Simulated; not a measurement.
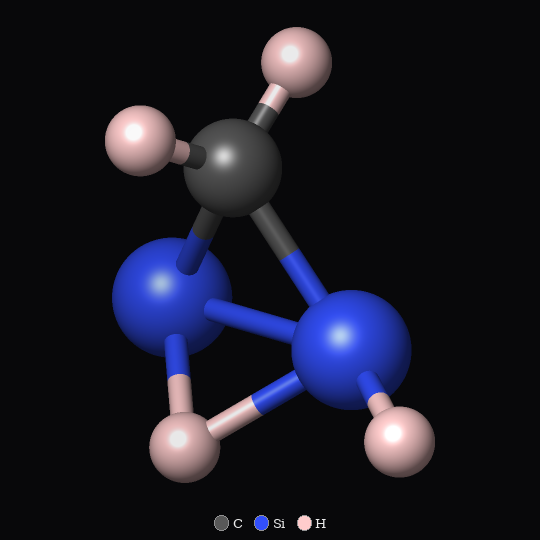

Simulated data, not a measurement (program: the program).

Every bond is drawn as one stick, whatever its order.

Description:

The molecule is CH4Si2. This geometry has C1 symmetry. Coordination, clear cases only: 1 Si trigonal pyramidal.

Time and hardware: the PBE0-D4/def2-TZVP run behind this (7 atoms in its input) took 12 s (wall time) on 2 threads of Intel Xeon 6975P-C. The host was shared with other jobs. The program was a development build.
